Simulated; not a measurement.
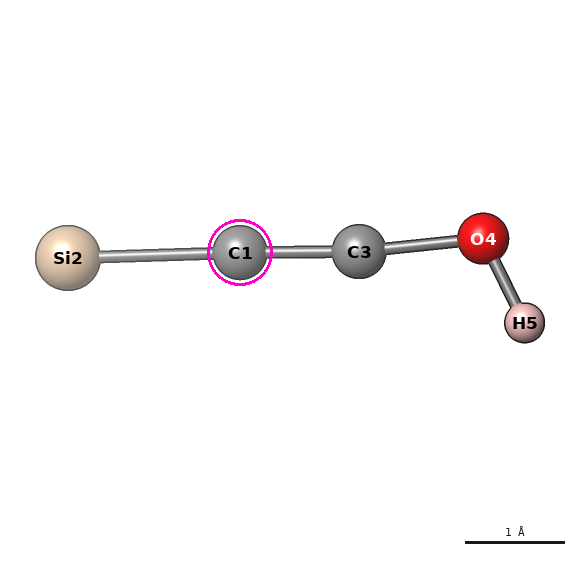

Orthographic view. Distant atoms are faded towards the background colour. The species is neutral and a spin doublet. The computed structure is the end point of a PBE0-D4/def2-TZVP optimisation. No frequency run is at hand to confirm it as a minimum.

Question: Which atoms are bonded to the circled atom?

Answer: The circled atom is C1; it is bonded to Si2, C3.

Question: What is the shortest path along bonds from the circled atom to H5?

Answer: C1–C3–O4–H5, 3 bonds; through space the two are 3.04 Å apart.

Question: Which two atoms are farthest apart in space?

Answer: Si2 and H5, 4.77 Å.

The PBE0-D4/def2-TZVP run behind this (5 atoms in its input) needed 47 s of wall time on 2 threads of Intel Xeon 6975P-C. The host was shared, so the time is rough. The program was a development build.
